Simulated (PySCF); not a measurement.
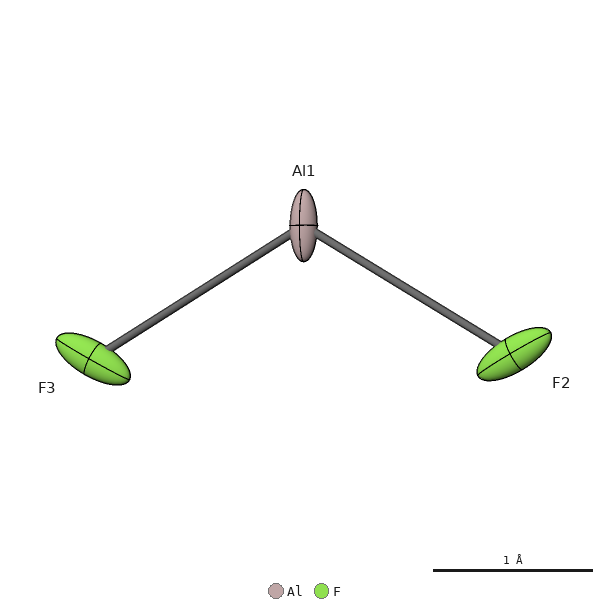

Displacement ellipsoids at the 50 % level, enlarged 3 times, from the internal vibrations of the free molecule (harmonic, no overall translation or rotation; no half-axis is drawn under 0.075 Å). Charge 0, doublet. Vibrations computed with UKS-based PBE0, Al def2-TZVP, F def2-TZVP; non-relativistic; density fitting (PySCF 2.14.0). Temperature: 400 K.

Question: Which atom moves most?

Answer: F2, F3, with U_eq = 0.0014 Å².

Give the displacement parameters, one line for each set of equivalent atoms.

```csv
atom,U_eq (Å²),rms amplitudes (Å)
Al1,0.00092,"0.000, 0.020, 0.049"
"F2, F3",0.0014,"0.000, 0.024, 0.060"
```

The PySCF run behind this (3 atoms in its input) needed 16 s of wall time on 4 threads of Arm Neoverse V2. The host was shared with other jobs.
